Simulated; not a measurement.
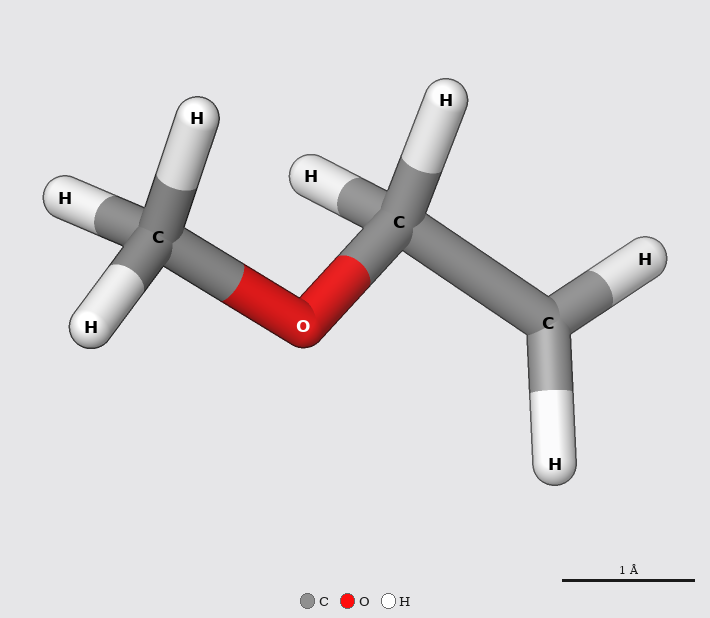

Starting geometry of the run.

Input file:

```yaml
crystal:
  periodic: [false, false, false]
  atoms:
    - {symbol: C, position_ang: [-1.194898, 1.366237, -0.679061]}
    - {symbol: C, position_ang: [-0.475777, 0.412187, 0.181028]}
    - {symbol: O, position_ang: [0.508707, -0.255881, -0.561398]}
    - {symbol: C, position_ang: [1.204946, -1.196778, 0.205018]}
    - {symbol: H, position_ang: [-1.070585, 1.322811, -1.752052]}
    - {symbol: H, position_ang: [-1.911427, 2.052065, -0.248212]}
    - {symbol: H, position_ang: [-0.019109, 0.932247, 1.044168]}
    - {symbol: H, position_ang: [-1.178100, -0.325105, 0.621114]}
    - {symbol: H, position_ang: [1.943161, -1.668802, -0.443462]}
    - {symbol: H, position_ang: [1.724981, -0.724748, 1.050942]}
    - {symbol: H, position_ang: [0.533301, -1.971234, 0.602618]}
basis:
  gaussian: {orbitals: def2-SVP}
magnetization: {spin_polarized: true, initial_magnetization: 1}
hamiltonian: {xc: {name: r2SCAN}, dispersion: d3bj}
md: {timestep: 0.5 fs, n_steps: 50, ensemble: nvt_nose_hoover, temperature: 300, initial_velocities: maxwell_boltzmann, seed: 328}
```

It was started with:

```sh
dft run in.yaml --threads 2 --pin off --events-out ev --progress --plain --max-ram 32768MiB --backend cpu
```

Result (its end):

```
mean field -5262.76622537 eV, -193.4030915511 hartree, gradient 1.9e-5 eV, S^2 0.756570; 1 other end points of the search recorded, 0 dependent functions left out
the calculation of the forces begins
reference -5262.76623587 eV, -193.4030919372 hartree; 17, 16 occupied and 74, 75 virtual orbitals, 1023 factors
md step    50: t =    25.00 fs  T =   170.4 K  F+E_penalty+E_count = -5262.81171310 eV  E_kin = 0.198216 eV  conserved = -5262.61879464 eV  (32 SCF iters)
Total energy: -5262.81172360 eV, -193.4047635805 hartree
Atom 0 at    -1.200811     1.370694    -0.659443 Å, force    -0.509740     0.509644    -0.816121 eV/Å
Atom 1 at    -0.478294     0.378924     0.151550 Å, force    -0.366883     0.487428    -0.295698 eV/Å
Atom 2 at     0.509719    -0.252971    -0.585961 Å, force     0.438850    -1.085791     0.250470 eV/Å
Atom 3 at     1.192999    -1.184385     0.222330 Å, force     0.528644     0.264932     0.506437 eV/Å
Atom 4 at    -0.849203     1.566194    -1.703969 Å, force    -0.355190    -0.090752     0.826383 eV/Å
Atom 5 at    -2.013995     1.984843    -0.206126 Å, force     0.568987    -0.424517    -0.362032 eV/Å
Atom 6 at    -0.037893     0.913531     0.982445 Å, force     0.644118     0.591116     1.075825 eV/Å
Atom 7 at    -1.124150    -0.353845     0.658091 Å, force    -0.562969    -0.380595    -0.021402 eV/Å
Atom 8 at     1.855376    -1.776660    -0.403965 Å, force     0.052752    -0.320738    -0.360331 eV/Å
Atom 9 at     1.851436    -0.718918     0.989500 Å, force    -0.012229     0.447173    -0.193468 eV/Å
Atom 10 at     0.567395    -1.848529     0.860206 Å, force    -0.426340     0.002099    -0.610064 eV/Å
Dipole moment:    -0.010042    -0.067852     0.283283 e Å
```

The run converged.

Time and hardware: the run behind this (11 atoms in its input) took 5 min of wall time on 2 threads (processor not recorded). The program was a development build.
